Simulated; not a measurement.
Run report: ZrCl2F3, molecular dynamics (part 1 of 3)

System: ZrCl2F3, multiplicity 2.
Method: UKS PBE-D4/def2-SVP.

It belongs to a series of runs on one base structure; here: dynamics from the highest image of the converged band.

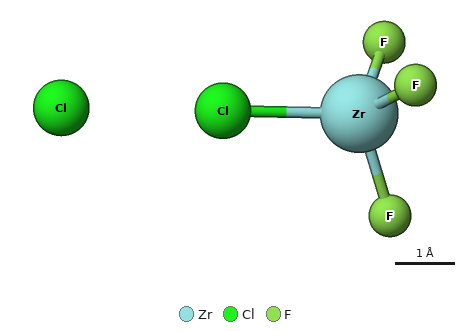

Fig. 1: The structure as given in the input (ball-and-stick view, seen at a tilt). Sticks mark near contacts.

**Input**
```yaml
crystal:
  periodic: [false, false, false]
  atoms:
    - { symbol: Zr, position_ang: [0.000258, 2.0e-05, 0.052331] }
    - { symbol: Cl, position_ang: [0.01257, 0.000297, 2.419828] }
    - { symbol: F, position_ang: [1.780755, -3.2e-05, -0.606597] }
    - { symbol: F, position_ang: [-0.894498, 1.545056, -0.594786] }
    - { symbol: F, position_ang: [-0.894498, -1.545118, -0.594529] }
    - { symbol: Cl, position_ang: [-0.002688, -0.000224, 5.22585] }
magnetization:
  spin_polarized: true
  initial_magnetization: 1
basis:
  gaussian: { orbitals: def2-SVP }
hamiltonian:
  xc: pbe
  dispersion: d4
md:
  timestep: 0.5
  n_steps: 200
  ensemble: nve
  temperature: 300.0
  initial_velocities: maxwell_boltzmann
  seed: 8467
```

Machine: 4 threads of Arm Neoverse V2, 24 GiB of memory available, shared host.

Run as:
```bash
dft run input.yaml --threads 4 --pin off --max-ram 5120MiB --backend cpu --events-out ev --progress --plain --runs-dir out
```

**What the program printed**
```
Engine: dft, aarch64-unknown-linux-gnu
Functional definition: PBE
  parameter kappa = 0.804
  parameter beta = 0.06672455060314922
  exchange = pbe_x(kappa = kappa, mu = beta*pi^2/3)
  correlation = pbe_c(beta = beta)
1112 factors; their error is unknown
mean field evaluation 1: about -34446.5610 eV, gradient 4.2e1 eV
mean field evaluation 2: about -34334.9014 eV, gradient 1.8e2 eV
mean field evaluation 4: about -34452.1803 eV, gradient 4.3e0 eV
mean field evaluation 8: about -34452.2677 eV, gradient 8.8e-2 eV
mean field evaluation 16: about -34452.2122 eV, gradient 5.1e-5 eV
mean field evaluation 32: about -34451.8545 eV, gradient 3.1e-3 eV
mean field -34452.21219529 eV, -1266.0954456286 hartree, gradient 1.2e-5 eV, S^2 0.751332; 4 other end points of the search recorded, 0 dependent functions left out
the calculation of the forces begins
reference -34452.21226962 eV, -1266.0954483602 hartree; 37, 36 occupied and 72, 73 virtual orbitals, 1112 factors
md step     0: t =     0.00 fs  T =   300.0 K  F+E_penalty+E_count = -34452.35738570 eV  E_kin = 0.155112 eV  conserved = -34452.20227370 eV  (105 SCF iters)
these checks for a lower state are left out or cut short: starts, cluster_reference, orbital_swaps, neighbouring_geometries, increment
1112 factors; their error is unknown
mean field -34452.21212483 eV, -1266.0954430394 hartree, gradient 1.3e-5 eV, S^2 0.751332; 0 other end points of the search recorded, 0 dependent functions left out
the calculation of the forces begins
reference -34452.21219916 eV, -1266.0954457709 hartree; 37, 36 occupied and 72, 73 virtual orbitals, 1112 factors
md step     1: t =     0.50 fs  T =   299.9 K  F+E_penalty+E_count = -34452.35735933 eV  E_kin = 0.155086 eV  conserved = -34452.20227364 eV  (33 SCF iters)
[... from here on the SCF iterations and repeated set-up lines of each step are left out, up to the last step ...]
md step     2: t =     1.00 fs  T =   299.7 K  F+E_penalty+E_count = -34452.35725318 eV  E_kin = 0.154980 eV  conserved = -34452.20227357 eV  (33 SCF iters)
md step     3: t =     1.50 fs  T =   299.4 K  F+E_penalty+E_count = -34452.35706870 eV  E_kin = 0.154795 eV  conserved = -34452.20227342 eV  (33 SCF iters)
md step     4: t =     2.00 fs  T =   298.9 K  F+E_penalty+E_count = -34452.35680816 eV  E_kin = 0.154535 eV  conserved = -34452.20227322 eV  (33 SCF iters)
md step     5: t =     2.50 fs  T =   298.2 K  F+E_penalty+E_count = -34452.35647447 eV  E_kin = 0.154201 eV  conserved = -34452.20227298 eV  (33 SCF iters)
md step     6: t =     3.00 fs  T =   297.5 K  F+E_penalty+E_count = -34452.35607120 eV  E_kin = 0.153799 eV  conserved = -34452.20227270 eV  (34 SCF iters)
md step     7: t =     3.50 fs  T =   296.6 K  F+E_penalty+E_count = -34452.35560250 eV  E_kin = 0.153330 eV  conserved = -34452.20227240 eV  (35 SCF iters)
md step     8: t =     4.00 fs  T =   295.5 K  F+E_penalty+E_count = -34452.35507302 eV  E_kin = 0.152801 eV  conserved = -34452.20227207 eV  (35 SCF iters)
md step     9: t =     4.50 fs  T =   294.4 K  F+E_penalty+E_count = -34452.35448787 eV  E_kin = 0.152216 eV  conserved = -34452.20227171 eV  (35 SCF iters)
md step    10: t =     5.00 fs  T =   293.2 K  F+E_penalty+E_count = -34452.35385253 eV  E_kin = 0.151581 eV  conserved = -34452.20227134 eV  (35 SCF iters)
md step    11: t =     5.50 fs  T =   291.9 K  F+E_penalty+E_count = -34452.35317274 eV  E_kin = 0.150902 eV  conserved = -34452.20227095 eV  (35 SCF iters)
md step    12: t =     6.00 fs  T =   290.5 K  F+E_penalty+E_count = -34452.35245442 eV  E_kin = 0.150184 eV  conserved = -34452.20227056 eV  (35 SCF iters)
md step    13: t =     6.50 fs  T =   289.0 K  F+E_penalty+E_count = -34452.35170357 eV  E_kin = 0.149433 eV  conserved = -34452.20227017 eV  (35 SCF iters)
md step    14: t =     7.00 fs  T =   287.5 K  F+E_penalty+E_count = -34452.35092619 eV  E_kin = 0.148656 eV  conserved = -34452.20226979 eV  (35 SCF iters)
md step    15: t =     7.50 fs  T =   286.0 K  F+E_penalty+E_count = -34452.35012814 eV  E_kin = 0.147859 eV  conserved = -34452.20226943 eV  (35 SCF iters)
md step    16: t =     8.00 fs  T =   284.4 K  F+E_penalty+E_count = -34452.34931508 eV  E_kin = 0.147046 eV  conserved = -34452.20226909 eV  (35 SCF iters)
md step    17: t =     8.50 fs  T =   282.8 K  F+E_penalty+E_count = -34452.34849236 eV  E_kin = 0.146224 eV  conserved = -34452.20226877 eV  (35 SCF iters)
md step    18: t =     9.00 fs  T =   281.2 K  F+E_penalty+E_count = -34452.34766494 eV  E_kin = 0.145396 eV  conserved = -34452.20226848 eV  (35 SCF iters)
md step    19: t =     9.50 fs  T =   279.6 K  F+E_penalty+E_count = -34452.34683732 eV  E_kin = 0.144569 eV  conserved = -34452.20226823 eV  (35 SCF iters)
md step    20: t =    10.00 fs  T =   278.0 K  F+E_penalty+E_count = -34452.34601345 eV  E_kin = 0.143745 eV  conserved = -34452.20226801 eV  (35 SCF iters)
md step    21: t =    10.50 fs  T =   276.4 K  F+E_penalty+E_count = -34452.34519668 eV  E_kin = 0.142929 eV  conserved = -34452.20226784 eV  (35 SCF iters)
md step    22: t =    11.00 fs  T =   274.9 K  F+E_penalty+E_count = -34452.34438973 eV  E_kin = 0.142122 eV  conserved = -34452.20226771 eV  (35 SCF iters)
md step    23: t =    11.50 fs  T =   273.3 K  F+E_penalty+E_count = -34452.34359464 eV  E_kin = 0.141327 eV  conserved = -34452.20226763 eV  (35 SCF iters)
md step    24: t =    12.00 fs  T =   271.8 K  F+E_penalty+E_count = -34452.34281274 eV  E_kin = 0.140545 eV  conserved = -34452.20226759 eV  (35 SCF iters)
md step    25: t =    12.50 fs  T =   270.3 K  F+E_penalty+E_count = -34452.34204467 eV  E_kin = 0.139777 eV  conserved = -34452.20226759 eV  (35 SCF iters)
md step    26: t =    13.00 fs  T =   268.9 K  F+E_penalty+E_count = -34452.34129036 eV  E_kin = 0.139023 eV  conserved = -34452.20226764 eV  (35 SCF iters)
md step    27: t =    13.50 fs  T =   267.4 K  F+E_penalty+E_count = -34452.34054908 eV  E_kin = 0.138281 eV  conserved = -34452.20226773 eV  (35 SCF iters)
md step    28: t =    14.00 fs  T =   266.0 K  F+E_penalty+E_count = -34452.33981948 eV  E_kin = 0.137552 eV  conserved = -34452.20226790 eV  (35 SCF iters)
md step    29: t =    14.50 fs  T =   264.6 K  F+E_penalty+E_count = -34452.33909951 eV  E_kin = 0.136831 eV  conserved = -34452.20226806 eV  (35 SCF iters)
md step    30: t =    15.00 fs  T =   263.3 K  F+E_penalty+E_count = -34452.33838670 eV  E_kin = 0.136118 eV  conserved = -34452.20226825 eV  (35 SCF iters)
md step    31: t =    15.50 fs  T =   261.9 K  F+E_penalty+E_count = -34452.33767806 eV  E_kin = 0.135410 eV  conserved = -34452.20226847 eV  (35 SCF iters)
md step    32: t =    16.00 fs  T =   260.5 K  F+E_penalty+E_count = -34452.33697030 eV  E_kin = 0.134702 eV  conserved = -34452.20226879 eV  (35 SCF iters)
md step    33: t =    16.50 fs  T =   259.1 K  F+E_penalty+E_count = -34452.33625956 eV  E_kin = 0.133991 eV  conserved = -34452.20226904 eV  (35 SCF iters)
md step    34: t =    17.00 fs  T =   257.8 K  F+E_penalty+E_count = -34452.33554202 eV  E_kin = 0.133273 eV  conserved = -34452.20226930 eV  (35 SCF iters)
md step    35: t =    17.50 fs  T =   256.4 K  F+E_penalty+E_count = -34452.33481363 eV  E_kin = 0.132544 eV  conserved = -34452.20226955 eV  (35 SCF iters)
md step    36: t =    18.00 fs  T =   254.9 K  F+E_penalty+E_count = -34452.33407035 eV  E_kin = 0.131801 eV  conserved = -34452.20226981 eV  (35 SCF iters)
md step    37: t =    18.50 fs  T =   253.4 K  F+E_penalty+E_count = -34452.33330815 eV  E_kin = 0.131038 eV  conserved = -34452.20227006 eV  (35 SCF iters)
md step    38: t =    19.00 fs  T =   251.9 K  F+E_penalty+E_count = -34452.33252317 eV  E_kin = 0.130253 eV  conserved = -34452.20227030 eV  (35 SCF iters)
md step    39: t =    19.50 fs  T =   250.4 K  F+E_penalty+E_count = -34452.33171178 eV  E_kin = 0.129441 eV  conserved = -34452.20227052 eV  (35 SCF iters)
md step    40: t =    20.00 fs  T =   248.7 K  F+E_penalty+E_count = -34452.33087070 eV  E_kin = 0.128600 eV  conserved = -34452.20227071 eV  (35 SCF iters)
md step    41: t =    20.50 fs  T =   247.0 K  F+E_penalty+E_count = -34452.32999700 eV  E_kin = 0.127726 eV  conserved = -34452.20227087 eV  (35 SCF iters)
md step    42: t =    21.00 fs  T =   245.3 K  F+E_penalty+E_count = -34452.32908825 eV  E_kin = 0.126817 eV  conserved = -34452.20227100 eV  (35 SCF iters)
md step    43: t =    21.50 fs  T =   243.4 K  F+E_penalty+E_count = -34452.32814253 eV  E_kin = 0.125871 eV  conserved = -34452.20227109 eV  (35 SCF iters)
md step    44: t =    22.00 fs  T =   241.5 K  F+E_penalty+E_count = -34452.32715848 eV  E_kin = 0.124887 eV  conserved = -34452.20227115 eV  (35 SCF iters)
md step    45: t =    22.50 fs  T =   239.6 K  F+E_penalty+E_count = -34452.32613534 eV  E_kin = 0.123864 eV  conserved = -34452.20227116 eV  (35 SCF iters)
md step    46: t =    23.00 fs  T =   237.5 K  F+E_penalty+E_count = -34452.32507299 eV  E_kin = 0.122802 eV  conserved = -34452.20227114 eV  (35 SCF iters)
md step    47: t =    23.50 fs  T =   235.4 K  F+E_penalty+E_count = -34452.32397194 eV  E_kin = 0.121701 eV  conserved = -34452.20227107 eV  (35 SCF iters)
md step    48: t =    24.00 fs  T =   233.2 K  F+E_penalty+E_count = -34452.32283336 eV  E_kin = 0.120562 eV  conserved = -34452.20227097 eV  (35 SCF iters)
md step    49: t =    24.50 fs  T =   230.9 K  F+E_penalty+E_count = -34452.32165902 eV  E_kin = 0.119388 eV  conserved = -34452.20227082 eV  (35 SCF iters)
md step    50: t =    25.00 fs  T =   228.6 K  F+E_penalty+E_count = -34452.32045136 eV  E_kin = 0.118181 eV  conserved = -34452.20227064 eV  (35 SCF iters)
md step    51: t =    25.50 fs  T =   226.2 K  F+E_penalty+E_count = -34452.31921335 eV  E_kin = 0.116943 eV  conserved = -34452.20227043 eV  (35 SCF iters)
md step    52: t =    26.00 fs  T =   223.7 K  F+E_penalty+E_count = -34452.31794855 eV  E_kin = 0.115678 eV  conserved = -34452.20227018 eV  (35 SCF iters)
md step    53: t =    26.50 fs  T =   221.2 K  F+E_penalty+E_count = -34452.31666102 eV  E_kin = 0.114391 eV  conserved = -34452.20226995 eV  (35 SCF iters)
md step    54: t =    27.00 fs  T =   218.7 K  F+E_penalty+E_count = -34452.31535516 eV  E_kin = 0.113086 eV  conserved = -34452.20226965 eV  (35 SCF iters)
md step    55: t =    27.50 fs  T =   216.2 K  F+E_penalty+E_count = -34452.31403589 eV  E_kin = 0.111767 eV  conserved = -34452.20226933 eV  (35 SCF iters)
md step    56: t =    28.00 fs  T =   213.6 K  F+E_penalty+E_count = -34452.31270836 eV  E_kin = 0.110439 eV  conserved = -34452.20226900 eV  (35 SCF iters)
md step    57: t =    28.50 fs  T =   211.0 K  F+E_penalty+E_count = -34452.31137799 eV  E_kin = 0.109109 eV  conserved = -34452.20226865 eV  (35 SCF iters)
md step    58: t =    29.00 fs  T =   208.5 K  F+E_penalty+E_count = -34452.31005036 eV  E_kin = 0.107782 eV  conserved = -34452.20226830 eV  (116 SCF iters)
md step    59: t =    29.50 fs  T =   205.9 K  F+E_penalty+E_count = -34452.30873114 eV  E_kin = 0.106463 eV  conserved = -34452.20226795 eV  (35 SCF iters)
md step    60: t =    30.00 fs  T =   203.4 K  F+E_penalty+E_count = -34452.30742599 eV  E_kin = 0.105158 eV  conserved = -34452.20226761 eV  (36 SCF iters)
md step    61: t =    30.50 fs  T =   200.9 K  F+E_penalty+E_count = -34452.30614053 eV  E_kin = 0.103873 eV  conserved = -34452.20226727 eV  (36 SCF iters)
md step    62: t =    31.00 fs  T =   198.5 K  F+E_penalty+E_count = -34452.30488021 eV  E_kin = 0.102613 eV  conserved = -34452.20226694 eV  (36 SCF iters)
md step    63: t =    31.50 fs  T =   196.1 K  F+E_penalty+E_count = -34452.30365029 eV  E_kin = 0.101384 eV  conserved = -34452.20226663 eV  (36 SCF iters)
md step    64: t =    32.00 fs  T =   193.8 K  F+E_penalty+E_count = -34452.30245577 eV  E_kin = 0.100189 eV  conserved = -34452.20226639 eV  (35 SCF iters)
md step    65: t =    32.50 fs  T =   191.5 K  F+E_penalty+E_count = -34452.30130116 eV  E_kin = 0.099035 eV  conserved = -34452.20226613 eV  (35 SCF iters)
md step    66: t =    33.00 fs  T =   189.4 K  F+E_penalty+E_count = -34452.30019072 eV  E_kin = 0.097925 eV  conserved = -34452.20226589 eV  (35 SCF iters)
md step    67: t =    33.50 fs  T =   187.3 K  F+E_penalty+E_count = -34452.29912817 eV  E_kin = 0.096862 eV  conserved = -34452.20226569 eV  (35 SCF iters)
md step    68: t =    34.00 fs  T =   185.4 K  F+E_penalty+E_count = -34452.29811672 eV  E_kin = 0.095851 eV  conserved = -34452.20226553 eV  (35 SCF iters)
md step    69: t =    34.50 fs  T =   183.5 K  F+E_penalty+E_count = -34452.29715905 eV  E_kin = 0.094894 eV  conserved = -34452.20226540 eV  (35 SCF iters)
md step    70: t =    35.00 fs  T =   181.8 K  F+E_penalty+E_count = -34452.29625723 eV  E_kin = 0.093992 eV  conserved = -34452.20226531 eV  (35 SCF iters)
md step    71: t =    35.50 fs  T =   180.2 K  F+E_penalty+E_count = -34452.29541275 eV  E_kin = 0.093147 eV  conserved = -34452.20226526 eV  (35 SCF iters)
md step    72: t =    36.00 fs  T =   178.6 K  F+E_penalty+E_count = -34452.29462649 eV  E_kin = 0.092361 eV  conserved = -34452.20226528 eV  (35 SCF iters)
md step    73: t =    36.50 fs  T =   177.2 K  F+E_penalty+E_count = -34452.29389859 eV  E_kin = 0.091633 eV  conserved = -34452.20226531 eV  (35 SCF iters)
md step    74: t =    37.00 fs  T =   175.9 K  F+E_penalty+E_count = -34452.29322865 eV  E_kin = 0.090963 eV  conserved = -34452.20226533 eV  (35 SCF iters)
md step    75: t =    37.50 fs  T =   174.7 K  F+E_penalty+E_count = -34452.29261575 eV  E_kin = 0.090350 eV  conserved = -34452.20226543 eV  (35 SCF iters)
md step    76: t =    38.00 fs  T =   173.7 K  F+E_penalty+E_count = -34452.29205817 eV  E_kin = 0.089793 eV  conserved = -34452.20226552 eV  (35 SCF iters)
md step    77: t =    38.50 fs  T =   172.7 K  F+E_penalty+E_count = -34452.29155383 eV  E_kin = 0.089288 eV  conserved = -34452.20226569 eV  (35 SCF iters)
md step    78: t =    39.00 fs  T =   171.8 K  F+E_penalty+E_count = -34452.29109997 eV  E_kin = 0.088834 eV  conserved = -34452.20226589 eV  (35 SCF iters)
md step    79: t =    39.50 fs  T =   171.0 K  F+E_penalty+E_count = -34452.29069340 eV  E_kin = 0.088427 eV  conserved = -34452.20226611 eV  (35 SCF iters)
md step    80: t =    40.00 fs  T =   170.3 K  F+E_penalty+E_count = -34452.29033049 eV  E_kin = 0.088064 eV  conserved = -34452.20226636 eV  (35 SCF iters)
md step    81: t =    40.50 fs  T =   169.7 K  F+E_penalty+E_count = -34452.29000724 eV  E_kin = 0.087741 eV  conserved = -34452.20226663 eV  (35 SCF iters)
md step    82: t =    41.00 fs  T =   169.1 K  F+E_penalty+E_count = -34452.28971933 eV  E_kin = 0.087452 eV  conserved = -34452.20226692 eV  (35 SCF iters)
md step    83: t =    41.50 fs  T =   168.6 K  F+E_penalty+E_count = -34452.28946220 eV  E_kin = 0.087195 eV  conserved = -34452.20226721 eV  (35 SCF iters)
md step    84: t =    42.00 fs  T =   168.2 K  F+E_penalty+E_count = -34452.28923113 eV  E_kin = 0.086964 eV  conserved = -34452.20226751 eV  (35 SCF iters)
md step    85: t =    42.50 fs  T =   167.8 K  F+E_penalty+E_count = -34452.28902128 eV  E_kin = 0.086753 eV  conserved = -34452.20226781 eV  (35 SCF iters)
md step    86: t =    43.00 fs  T =   167.4 K  F+E_penalty+E_count = -34452.28882784 eV  E_kin = 0.086560 eV  conserved = -34452.20226811 eV  (35 SCF iters)
md step    87: t =    43.50 fs  T =   167.1 K  F+E_penalty+E_count = -34452.28864604 eV  E_kin = 0.086378 eV  conserved = -34452.20226839 eV  (35 SCF iters)
md step    88: t =    44.00 fs  T =   166.7 K  F+E_penalty+E_count = -34452.28847122 eV  E_kin = 0.086203 eV  conserved = -34452.20226863 eV  (35 SCF iters)
md step    89: t =    44.50 fs  T =   166.4 K  F+E_penalty+E_count = -34452.28829907 eV  E_kin = 0.086030 eV  conserved = -34452.20226888 eV  (35 SCF iters)
md step    90: t =    45.00 fs  T =   166.1 K  F+E_penalty+E_count = -34452.28812547 eV  E_kin = 0.085856 eV  conserved = -34452.20226911 eV  (35 SCF iters)
md step    91: t =    45.50 fs  T =   165.7 K  F+E_penalty+E_count = -34452.28794672 eV  E_kin = 0.085677 eV  conserved = -34452.20226931 eV  (35 SCF iters)
md step    92: t =    46.00 fs  T =   165.3 K  F+E_penalty+E_count = -34452.28775955 eV  E_kin = 0.085490 eV  conserved = -34452.20226948 eV  (35 SCF iters)
md step    93: t =    46.50 fs  T =   165.0 K  F+E_penalty+E_count = -34452.28756121 eV  E_kin = 0.085292 eV  conserved = -34452.20226962 eV  (35 SCF iters)
md step    94: t =    47.00 fs  T =   164.6 K  F+E_penalty+E_count = -34452.28734953 eV  E_kin = 0.085080 eV  conserved = -34452.20226972 eV  (35 SCF iters)
md step    95: t =    47.50 fs  T =   164.1 K  F+E_penalty+E_count = -34452.28712294 eV  E_kin = 0.084853 eV  conserved = -34452.20226978 eV  (35 SCF iters)
md step    96: t =    48.00 fs  T =   163.6 K  F+E_penalty+E_count = -34452.28688051 eV  E_kin = 0.084611 eV  conserved = -34452.20226979 eV  (35 SCF iters)
md step    97: t =    48.50 fs  T =   163.1 K  F+E_penalty+E_count = -34452.28662201 eV  E_kin = 0.084352 eV  conserved = -34452.20226976 eV  (35 SCF iters)
md step    98: t =    49.00 fs  T =   162.6 K  F+E_penalty+E_count = -34452.28634791 eV  E_kin = 0.084078 eV  conserved = -34452.20226969 eV  (35 SCF iters)
md step    99: t =    49.50 fs  T =   162.1 K  F+E_penalty+E_count = -34452.28605937 eV  E_kin = 0.083790 eV  conserved = -34452.20226957 eV  (35 SCF iters)
md step   100: t =    50.00 fs  T =   161.5 K  F+E_penalty+E_count = -34452.28575827 eV  E_kin = 0.083489 eV  conserved = -34452.20226942 eV  (35 SCF iters)
md step   101: t =    50.50 fs  T =   160.9 K  F+E_penalty+E_count = -34452.28544716 eV  E_kin = 0.083178 eV  conserved = -34452.20226921 eV  (35 SCF iters)
md step   102: t =    51.00 fs  T =   160.3 K  F+E_penalty+E_count = -34452.28512924 eV  E_kin = 0.082860 eV  conserved = -34452.20226898 eV  (36 SCF iters)
md step   103: t =    51.50 fs  T =   159.6 K  F+E_penalty+E_count = -34452.28480833 eV  E_kin = 0.082540 eV  conserved = -34452.20226870 eV  (36 SCF iters)
md step   104: t =    52.00 fs  T =   159.0 K  F+E_penalty+E_count = -34452.28448882 eV  E_kin = 0.082220 eV  conserved = -34452.20226839 eV  (36 SCF iters)
md step   105: t =    52.50 fs  T =   158.4 K  F+E_penalty+E_count = -34452.28417557 eV  E_kin = 0.081908 eV  conserved = -34452.20226806 eV  (36 SCF iters)
md step   106: t =    53.00 fs  T =   157.8 K  F+E_penalty+E_count = -34452.28387390 eV  E_kin = 0.081606 eV  conserved = -34452.20226771 eV  (36 SCF iters)
md step   107: t =    53.50 fs  T =   157.3 K  F+E_penalty+E_count = -34452.28358969 eV  E_kin = 0.081322 eV  conserved = -34452.20226759 eV  (36 SCF iters)
md step   108: t =    54.00 fs  T =   156.8 K  F+E_penalty+E_count = -34452.28332836 eV  E_kin = 0.081061 eV  conserved = -34452.20226722 eV  (36 SCF iters)
```

The PBE-D4/def2-SVP dynamics run behind this (6 atoms in its input) took 7.2 min on 4 threads of Arm Neoverse V2. The machine was shared with other jobs. The program was a development build.
